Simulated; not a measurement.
**C2H3FSi: trial inputs and their diagnosis**

Aim: try 3 inputs for C2H3FSi as typed, read how each ends, and find what has to change.

Method: the settings change from run to run; program: unnamed code, Gaussian basis.

### 1 The geometry

The geometry comes from an earlier relaxation with PBE0-D4 in a triple-zeta def2 set; it is a stationary point, not always the lowest conformer.

7 atoms, charge 0, spin multiplicity 1.

Atoms are counted from 1 here; the program's logs count them from 0.

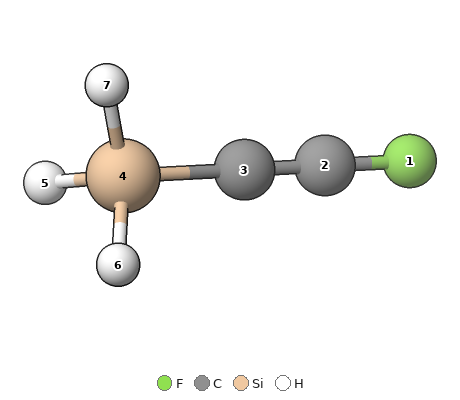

The geometry (fluorine green, carbon grey, silicon light orange, hydrogen white); atoms are numbered from 1 in the order of the file.

### 2 Attempt 1

The input, in.yaml:

```yaml
crystal:
  periodic: [false, false, false]
  atoms:
    - {symbol: F, position_ang: [1.794672, -2.320109, 1.288820]}
    - {symbol: C, position_ang: [1.086379, -1.404167, 0.774948]}
    - {symbol: C, position_ang: [0.412611, -0.535084, 0.286915]}
    - {symbol: Si, position_ang: [-0.601281, 0.779601, -0.448972]}
    - {symbol: H, position_ang: [-1.519599, 0.191267, -1.454454]}
    - {symbol: H, position_ang: [-1.392727, 1.446431, 0.613759]}
    - {symbol: Xx, position_ang: [0.281145, 1.774160, -1.106716]}
basis:
  gaussian: {orbitals: aug-cc-pVDZ, fitting: {mean_field: def2-universal-jkfit}}
magnetization: {spin_polarized: true, initial_magnetization: 0}
hamiltonian: {xc: {name: B97}}
scf: {lower_state_search: off}
```

Run with:

```sh
dft run in.yaml --threads 2 --pin off --events-out ev --progress --plain --max-ram 4352MiB
```

The log of the run:

```text
Error: YAML parse error: error: line 10 column 16: `Xx` is not an element symbol (H … Og, case-exact)
  --> <input>:10:16
   |
 8 |     - {symbol: H, position_ang: [-1.519599, 0.191267, -1.454454]}
 9 |     - {symbol: H, position_ang: [-1.392727, 1.446431, 0.613759]}
10 |     - {symbol: Xx, position_ang: [0.281145, 1.774160, -1.106716]}
   |                ^ `Xx` is not an element symbol (H … Og, case-exact)
11 | basis:
12 |   gaussian: {orbitals: aug-cc-pVDZ, fitting: {mean_field: def2-universal-jkfit}}
   |
```

Wall time 0.05 s (2 threads of Arm Neoverse V1, shared host).

Diagnosis: Refused before any calculation. An element symbol is wrong. To mend it, correct the symbol.

### 3 Attempt 2

The input, in.yaml:

```yaml
crystal:
  periodic: [false, false, false]
  atoms:
    - {symbol: F, position_ang: [2.010033, -2.598522, 1.443479]}
    - {symbol: C, position_ang: [1.216745, -1.572667, 0.867941]}
    - {symbol: C, position_ang: [0.462124, -0.599294, 0.321345]}
    - {symbol: Si, position_ang: [-0.673435, 0.873153, -0.502849]}
    - {symbol: H, position_ang: [-1.701951, 0.214219, -1.628988]}
    - {symbol: H, position_ang: [-1.559854, 1.620003, 0.687410]}
    - {symbol: H, position_ang: [0.314882, 1.987060, -1.239522]}
basis:
  gaussian: {orbitals: cc-pVTZ-DK}
magnetization: {spin_polarized: true, initial_magnetization: 1}
hamiltonian: {xc: {name: r2SCAN50}, dispersion: d3bj}
output: {forces: true}
```

Same command.

The log of the run:

```text
Error: a molecule whose nuclei and cores have a total charge of 38 cannot have a net charge of 0 together with 1 unpaired electrons
```

Run time: 0.05 s. Hardware: 2 threads of Arm Neoverse V1, shared host.

Diagnosis: The program refused the input. The number of unpaired electrons doesn't fit the electron count. Its coordinates are also moved off the relaxed structure. To mend it, make charge and initial_magnetization agree: an even electron count takes an even number of unpaired electrons.

### 4 Attempt 3

The input, in.yaml:

```yaml
crystal:
  periodic: [false, false, false]
  atoms:
    - {symbol: F, position_ang: [2.010033, -2.598522, 1.443479]}
    - {symbol: C, position_ang: [1.216745, -1.572667, 0.867941]}
    - {symbol: C, position_ang: [0.462124, -0.599294, 0.321345]}
    - {symbol: Si, position_ang: [-0.673435, 0.873153, -0.502849]}
    - {symbol: H, position_ang: [-1.701951, 0.214219, -1.628988]}
    - {symbol: H, position_ang: [-1.559854, 1.620003, 0.687410]}
    - {symbol: H, position_ang: [0.314882, 1.987060, -1.239522]}
basis:
  gaussian: {orbitals: "6-31++G**"}
hamiltonian: {xc: {name: M06-2X}}
output: {forces: true}
```

The command is unchanged.

The log of the run:

```text
Error: YAML parse error: error: line 13 column 19: hamiltonian.xc: no functional is named "M06-2X"; the names, which are not case-sensitive, are SVWN5, SPW92, PBE, PBE0, PBEsol, revPBE, revPBE0, RPBE, rPW86-PBE, HSE06, wPBEh, LC-wPBE, HISS, HF, BLYP, B3LYP, B3LYP5, BHLYP, CAM-B3LYP, r2SCAN, r2SCANh, r2SCAN0, r2SCAN50, B97, wB97, wB97X, wB97X-V, B97M-V, wB97M-V, B2PLYP, B2GP-PLYP, PBE0-DH, PBE-QIDH
  --> <input>:13:19
   |
11 | basis:
12 |   gaussian: {orbitals: "6-31++G**"}
13 | hamiltonian: {xc: {name: M06-2X}}
   |                   ^ hamiltonian.xc: no functional is named "M06-2X"; the names, which are not case-sensitive, are SVWN5, SPW92, PBE, PBE0, PBEsol, revPBE, revPBE0, RPBE, rPW86-PBE, HSE06, wPBEh, LC-wPBE, HISS, HF, BLYP, B3LYP, B3LYP5, BHLYP, CAM-B3LYP, r2SCAN, r2SCANh, r2SCAN0, r2SCAN50, B97, wB97, wB97X, wB97X-V, B97M-V, wB97M-V, B2PLYP, B2GP-PLYP, PBE0-DH, PBE-QIDH
14 | output: {forces: true}
   |
```

It took 0.05 s on 2 threads of Arm Neoverse V1, shared host.

Diagnosis: The program refused the input. The method's name isn't one that the program takes here. Its coordinates are also moved off the relaxed structure. To mend it, name a functional that the program knows.

### 5 Summary

```csv
attempt,level,ended,cause,time
1,B97/aug-cc-pVDZ,refused,an element symbol is wrong,0.05 s
2,r2SCAN50/cc-pVTZ-DK,refused,the number of unpaired electrons doesn't fit the electron count,0.05 s
3,M06-2X/6-31++G**,refused,the method's name isn't one that the program takes here,0.05 s
```

**Reading.** 3 refused. A refusal costs next to no computing time.
